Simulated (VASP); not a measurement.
Single-point calculation of NaAl16 (part 1 of 2)

System: NaAl16 (slab, 17 atoms in the cell).
Method: Kohn-Sham DFT of a periodic cell, RPBE, VASP PAW PBE potentials, recommended, no spin polarisation (VASP 6.6.1).

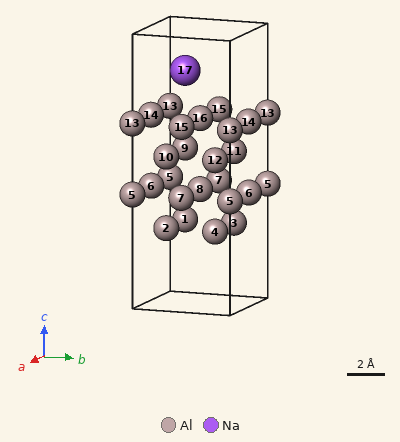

**Figure 1.** The structure as given in the input (spheres-only view of the cell of the calculation, with the vacuum cut short, seen slightly off an axis; atoms are numbered from 1 in the order of the input).

INCAR:
```
SYSTEM = NaAl16
ALGO     = Normal         ! electronic algorithm
EDIFF    = 1E-6           ! SCF threshold, eV
ENCUT    = 400            ! plane-wave cutoff, eV
GGA      = RP             ! functional
ISIF     = 2              ! what is computed and relaxed
ISMEAR   = 1              ! smearing method
ISYM     = 0            
KPAR     = 4            
LASPH    = .TRUE.         ! aspherical terms in the spheres
LCHARG   = .FALSE.        ! write CHGCAR
LREAL    = Auto         
LWAVE    = .FALSE.        ! write WAVECAR
NBANDS   = 42             ! bands
NELM     = 60             ! most SCF steps
PREC     = Accurate       ! precision mode
SIGMA    = 0.1            ! smearing width, eV
```

KPOINTS:
```
k-points
0
G
  6 6 1
  0 0 0
```

POSCAR:
```
NaAl16                                  
1.0
    5.7275649276      0.0000000000      0.0000000000
    0.0000000000      5.7275649276      0.0000000000
    0.0000000000      0.0000000000     22.5750000000
  Al              Na            
    16     1
Selective dynamics
Direct
     0.2500000000000000    0.2500000000000000    0.1107419711999995   F   F   F
     0.7500000000000000    0.2500000000000000    0.1107419711999995   F   F   F
     0.2500000000000000    0.7500000000000000    0.1107419711999995   F   F   F
     0.7500000000000000    0.7500000000000000    0.1107419711999995   F   F   F
     0.0000000000000000    0.0000000000000000    0.2004429679000026   F   F   F
     0.5000000000000000    0.0000000000000000    0.2004429679000026   F   F   F
     0.0000000000000000    0.5000000000000000    0.2004429679000026   F   F   F
     0.5000000000000000    0.5000000000000000    0.2004429679000026   F   F   F
     0.2500000020214865    0.2500000005227955    0.2879161137641875   T   T   T
     0.7499999990005667    0.2500000004693419    0.2873686303366867   T   T   T
     0.2500000010075417    0.7500000000044217    0.2873686304439720   T   T   T
     0.7499999985883379    0.7500000010835863    0.2867448189003869   T   T   T
     0.9972533795105751    0.9972533795107819    0.3755669526045312   T   T   T
     0.5027466220141205    0.9972533800401134    0.3755669509380950   T   T   T
     0.9972533826052314    0.5027466235187835    0.3755669516391197   T   T   T
     0.5027466186668438    0.5027466187225345    0.3755669500363867   T   T   T
     0.2499999990662049    0.2500000019734717    0.4782191004436134   T   T   T
```

Run as:
```bash
cat potpaw_PBE.64/Al/POTCAR potpaw_PBE.64/Na_pv/POTCAR > POTCAR
mpirun -np 4 vasp_std > vasp.out
```

OSZICAR:
```
N       E                     dE             d eps       ncg     rms          rms(c)
DAV:   1     0.164888816829E+03    0.16489E+03   -0.16089E+04  1848   0.772E+02
DAV:   2    -0.457981652400E+02   -0.21069E+03   -0.20249E+03  2140   0.163E+02
DAV:   3    -0.571197091844E+02   -0.11322E+02   -0.11007E+02  2062   0.385E+01
DAV:   4    -0.576281995490E+02   -0.50849E+00   -0.50681E+00  2696   0.920E+00
DAV:   5    -0.576441266410E+02   -0.15927E-01   -0.15924E-01  2734   0.152E+00    0.762E+00
DAV:   6    -0.547319290977E+02    0.29122E+01   -0.89522E+00  1866   0.709E+00    0.438E+00
DAV:   7    -0.543389567769E+02    0.39297E+00   -0.69694E-01  2134   0.283E+00    0.210E+00
DAV:   8    -0.541098000317E+02    0.22916E+00   -0.36910E-01  2034   0.183E+00    0.782E-01
DAV:   9    -0.540889701536E+02    0.20830E-01   -0.12369E-01  2170   0.134E+00    0.536E-01
DAV:  10    -0.540549050467E+02    0.34065E-01   -0.50178E-02  2042   0.904E-01    0.272E-01
DAV:  11    -0.540431346281E+02    0.11770E-01   -0.21434E-02  2070   0.481E-01    0.255E-01
DAV:  12    -0.540418431159E+02    0.12915E-02   -0.16700E-02  1944   0.314E-01    0.933E-02
DAV:  13    -0.540419075104E+02   -0.64394E-04   -0.33483E-03  2200   0.173E-01    0.896E-02
DAV:  14    -0.540441559328E+02   -0.22484E-02   -0.31130E-03  1864   0.154E-01    0.435E-02
DAV:  15    -0.540440856967E+02    0.70236E-04   -0.11164E-03  1780   0.880E-02    0.320E-02
DAV:  16    -0.540446033924E+02   -0.51770E-03   -0.35479E-04  1802   0.575E-02    0.147E-02
DAV:  17    -0.540449394459E+02   -0.33605E-03   -0.18655E-04  1960   0.295E-02    0.124E-02
DAV:  18    -0.540455458137E+02   -0.60637E-03   -0.12408E-04  1954   0.225E-02    0.640E-03
DAV:  19    -0.540459571045E+02   -0.41129E-03   -0.66794E-05  1750   0.131E-02    0.312E-03
DAV:  20    -0.540461504636E+02   -0.19336E-03   -0.35646E-05  1710   0.806E-03    0.333E-03
DAV:  21    -0.540462195940E+02   -0.69130E-04   -0.99073E-06  1666   0.453E-03    0.160E-03
DAV:  22    -0.540462387885E+02   -0.19195E-04   -0.23525E-06  1618   0.251E-03    0.114E-03
DAV:  23    -0.540462437370E+02   -0.49485E-05   -0.46474E-07  1584   0.144E-03    0.440E-04
DAV:  24    -0.540462455554E+02   -0.18184E-05   -0.12618E-07  1398   0.967E-04    0.160E-04
DAV:  25    -0.540462463070E+02   -0.75154E-06   -0.88398E-08  1366   0.742E-04
   1 F= -.54046246E+02 E0= -.54045417E+02  d E =-.248897E-02
```

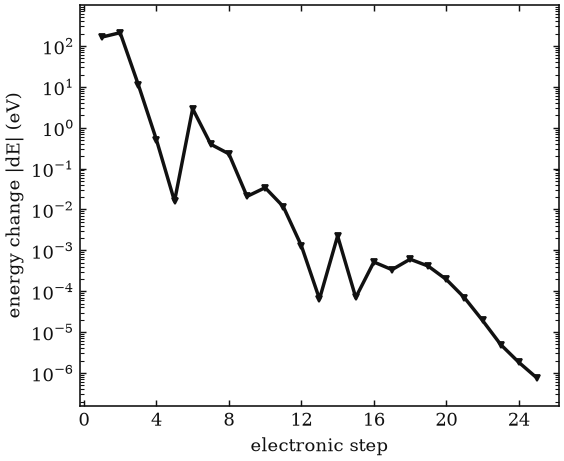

**Figure 2.** Convergence of the self-consistent field: energy change |dE| against the electronic step. It takes 25 electronic steps. The density is held fixed in the first few steps, and dE rises again when its update begins.

Parts of OUTCAR:
```
SYSTEM = NaAl16
   EDIFF = 1E-6
   ENCUT = 400
   GGA = RP
   ISIF = 2
   ISMEAR = 1
   ISYM = 0
   LASPH = .TRUE.
   LREAL = Auto
   NELM = 60
   PREC = Accurate

 ion  position               nearest neighbor table
   1  0.250  0.250  0.111-   2 2.86   3 2.86   3 2.86   2 2.86   7 2.86   8 2.86   5 2.86   6 2.86

   2  0.750  0.250  0.111-   1 2.86   4 2.86   4 2.86   1 2.86   7 2.86   8 2.86   5 2.86   6 2.86

   3  0.250  0.750  0.111-   1 2.86   4 2.86   1 2.86   4 2.86   7 2.86   8 2.86   5 2.86   6 2.86

   4  0.750  0.750  0.111-   2 2.86   3 2.86   2 2.86   3 2.86   7 2.86   8 2.86   5 2.86   6 2.86

   5  0.000  0.000  0.200-  12 2.81  10 2.82  11 2.82   9 2.83   6 2.86   7 2.86   7 2.86   6 2.86
                             1 2.86   2 2.86   3 2.86   4 2.86
   6  0.500  0.000  0.200-  12 2.81  10 2.82  11 2.82   9 2.83   5 2.86   8 2.86   8 2.86   5 2.86
                             1 2.86   2 2.86   3 2.86   4 2.86
   7  0.000  0.500  0.200-  12 2.81  10 2.82  11 2.82   9 2.83   5 2.86   8 2.86   5 2.86   8 2.86
                             1 2.86   2 2.86   3 2.86   4 2.86
   8  0.500  0.500  0.200-  12 2.81  10 2.82  11 2.82   9 2.83   6 2.86   7 2.86   6 2.86   7 2.86
                             1 2.86   2 2.86   3 2.86   4 2.86
   9  0.250  0.250  0.288-   8 2.83   6 2.83   7 2.83   5 2.83  16 2.85  14 2.85  15 2.85  13 2.85
                            10 2.86  11 2.86  11 2.86  10 2.86
  10  0.750  0.250  0.287-   8 2.82   6 2.82   7 2.82   5 2.82  16 2.84  14 2.84  15 2.84  13 2.84
                             9 2.86   9 2.86  12 2.86  12 2.86
  11  0.250  0.750  0.287-   6 2.82   8 2.82   5 2.82   7 2.82  16 2.84  15 2.84  14 2.84  13 2.84
                             9 2.86   9 2.86  12 2.86  12 2.86
  12  0.750  0.750  0.287-   6 2.81   8 2.81   5 2.81   7 2.81  14 2.83  16 2.83  15 2.83  13 2.83
                            11 2.86  10 2.86  10 2.86  11 2.86
  13  0.997  0.997  0.376-  15 2.83  14 2.83  12 2.83  11 2.84  10 2.84   9 2.85  14 2.90  15 2.90

  14  0.503  0.997  0.376-  13 2.83  16 2.83  12 2.83  10 2.84  11 2.84   9 2.85  16 2.90  13 2.90

  15  0.997  0.503  0.376-  13 2.83  16 2.83  12 2.83  11 2.84  10 2.84   9 2.85  16 2.90  13 2.90

  16  0.503  0.503  0.376-  14 2.83  15 2.83  12 2.83  11 2.84  10 2.84   9 2.85  15 2.90  14 2.90

  17  0.250  0.250  0.478-

IMPORTANT INFORMATION: All symmetrisations will be switched off!
NOSYMM: (Re-)initialisation of all symmetry stuff for point group C_1.

----------------------------------------------------------------------------------------

                                     Primitive cell

  volume of cell :     740.5729

  direct lattice vectors                    reciprocal lattice vectors
     5.727564928  0.000000000  0.000000000     0.174594267  0.000000000  0.000000000
     0.000000000  5.727564928  0.000000000     0.000000000  0.174594267  0.000000000
     0.000000000  0.000000000 22.575000000     0.000000000  0.000000000  0.044296788

  length of vectors
     5.727564928  5.727564928 22.575000000     0.174594267  0.174594267  0.044296788

  position of ions in fractional coordinates (direct lattice)
     0.250000000  0.250000000  0.110741971
     0.750000000  0.250000000  0.110741971
     0.250000000  0.750000000  0.110741971
     0.750000000  0.750000000  0.110741971
     0.000000000  0.000000000  0.200442968
     0.500000000  0.000000000  0.200442968
     0.000000000  0.500000000  0.200442968
     0.500000000  0.500000000  0.200442968
     0.250000002  0.250000001  0.287916114
     0.749999999  0.250000000  0.287368630
     0.250000001  0.750000000  0.287368630
     0.749999999  0.750000001  0.286744819
     0.997253380  0.997253380  0.375566953
     0.502746622  0.997253380  0.375566951
     0.997253383  0.502746624  0.375566952
     0.502746619  0.502746619  0.375566950
     0.249999999  0.250000002  0.478219100

  ion indices of the primitive-cell ions
   primitive index   ion index
                 1           1
                 2           2
                 3           3
                 4           4
                 5           5
                 6           6
                 7           7
                 8           8
                 9           9
                10          10
                11          11
                12          12
                13          13
                14          14
                15          15
                16          16
                17          17

----------------------------------------------------------------------------------------

 KPOINTS: k-points

Automatic generation of k-mesh.
 Grid dimensions read from file:
 generate k-points for:    6    6    1

 Generating k-lattice:

  Cartesian coordinates                     Fractional coordinates (reciprocal lattice)
     0.029099044  0.000000000  0.000000000     0.166666667  0.000000000  0.000000000
     0.000000000  0.029099044  0.000000000     0.000000000  0.166666667  0.000000000
     0.000000000  0.000000000  0.044296788     0.000000000  0.000000000  1.000000000

  Length of vectors
     0.029099044  0.029099044  0.044296788

  Shift w.r.t. Gamma in fractional coordinates (k-lattice)
     0.000000000  0.000000000  0.000000000

 Subroutine IBZKPT returns following result:
 ===========================================

 Found     20 irreducible k-points:

 Following reciprocal coordinates:
            Coordinates               Weight
  0.000000  0.000000  0.000000      1.000000
  0.166667  0.000000  0.000000      2.000000
  0.000000  0.166667  0.000000      2.000000
  0.333333  0.000000  0.000000      2.000000
  0.000000  0.333333  0.000000      2.000000
  0.500000  0.000000  0.000000      1.000000
  0.000000  0.500000  0.000000      1.000000
  0.166667  0.166667  0.000000      2.000000
 -0.166667  0.166667  0.000000      2.000000
  0.333333  0.166667  0.000000      2.000000
 -0.166667  0.333333  0.000000      2.000000
 -0.333333  0.166667  0.000000      2.000000
  0.166667  0.333333  0.000000      2.000000
  0.500000  0.166667  0.000000      2.000000
 -0.166667  0.500000  0.000000      2.000000
  0.333333  0.333333  0.000000      2.000000
 -0.333333  0.333333  0.000000      2.000000
  0.500000  0.333333  0.000000      2.000000
 -0.333333  0.500000  0.000000      2.000000
  0.500000  0.500000  0.000000      1.000000
   k-points           NKPTS =     20   k-points in BZ     NKDIM =     20   number of bands    NBANDS=     42
   number of dos      NEDOS =    301   number of ions     NIONS =     17
   total plane-waves  NPLWV = 240000
   dimension x,y,z NGX =    40 NGY =   40 NGZ =  150
   dimension x,y,z NGXF=    80 NGYF=   80 NGZF=  300
   ions per type =              16   1
   NGX,Y,Z   is equivalent  to a cutoff of  11.61, 11.61, 11.05 a.u.
   NGXF,Y,Z  is equivalent  to a cutoff of  23.22, 23.22, 22.09 a.u.
 SYSTEM =  NaAl16
   PREC   = accura    normal or accurate (medium, high low for compatibility)
   ISTART =      0    job   : 0-new  1-cont  2-samecut
   ICHARG =      2    charge: 1-file 2-atom 10-const
   ISPIN  =      1    spin polarized calculation?
   LNONCOLLINEAR =      F non collinear calculations
   LSORBIT =      F    spin-orbit coupling
   LASPH  =      T    aspherical Exc in radial PAW
   ENCUT  =  400.0 eV  29.40 Ry    5.42 a.u.   9.34  9.34 36.81*2*pi/ulx,y,z
   NELM   =     60;   NELMIN=  2; NELMDL= -5     # of ELM steps
   EDIFF  = 0.1E-05   stopping-criterion for ELM
   LREAL  =      T    real-space projection
   EDIFFG = 0.1E-04   stopping-criterion for IOM
   NSW    =      0    number of steps for IOM
   IBRION =     -1    ionic relax: 0-MD 1-quasi-New 2-CG
   NFREE  =      0    steps in history (QN), initial steepest desc. (CG)
   ISIF   =      2    stress and relaxation
   ISYM   =      0    0-nonsym 1-usesym 2-fastsym
   POTIM  = 0.5000    time-step for ionic-motion
   TEBEG  =    0.0;   TEEND  =   0.0 temperature during run
   PSTRESS=    0.0 pullay stress
   NELECT =      55.0000    total number of electrons
   NUPDOWN=      -1.0000    fix difference up-down
   EMIN   =  10.00;   EMAX   =-10.00  energy-range for DOS
   EFERMI =   0.00;   METHOD = LEGACY
   ISMEAR =     1;   SIGMA  =   0.10  broadening in eV -4-tet -1-fermi 0-gaus
   EFERMI_NEDOS =   21; number of points for ismear=-14 and -15
   IALGO  =     38    algorithm
   IMIX   =      4    mixing-type and parameters
     AMIX     =   0.40;   BMIX     =  1.00
     AMIX_MAG =   1.60;   BMIX_MAG =  1.00
  volume/ion in A,a.u.               =      43.56       293.98
  Fermi-wavevector in a.u.,A,eV,Ry     =   0.688134  1.300385  6.442748  0.473529
  Thomas-Fermi vector in A             =   1.768848
   LORBIT       =      0    0 simple, 1 ext, 2 COOP (PROOUT), +10 PAW based schemes
   GGA     = RP    functional components
   LHFCALC =     F    Hartree Fock is set to
   AEXX    =    0.0000 exact exchange contribution
   IVDW    =     0    specifies the selected vdW correction
   LEPSILON=     F    determine dielectric tensor
   LRPA    =     F    only Hartree local field effects (RPA)
 non-spin polarized calculation
 Methfessel and Paxton  Order N= 1 SIGMA  =   0.10
  energy-cutoff  :      400.00
  volume of cell :      740.57
 maximum number of plane-waves:     13501
 NGX is ok and might be reduce to    40
   NGX = 19   NGY = 19   NGZ = 73

 number of electron      54.9999986 magnetization

 Free energy of the ion-electron system (eV)
  ---------------------------------------------------
  ext. energy  EPLUGINS =         0.00000000
  ---------------------------------------------------
  free energy    TOTEN  =       -54.04624631 eV

  energy without entropy =      -54.04375733  energy(sigma->0) =      -54.04541665

 E-fermi :   1.1755     XC(G=0):  -4.7716     alpha+bet : -5.5387

 val. band max:        1.1619916516   @ k =   0.5000   0.5000   0.0000
 cond. band min:       1.1802271651   @ k =   0.0000   0.1667   0.0000
 fundamental gap:      0.0182355134
 Fermi energy:         1.1754524593
```

Cost: the RPBE single point behind this (17 atoms in its input) took 2.3 min on 4 MPI ranks of Intel Xeon 6975P-C (Granite Rapids). The host was shared with other jobs.
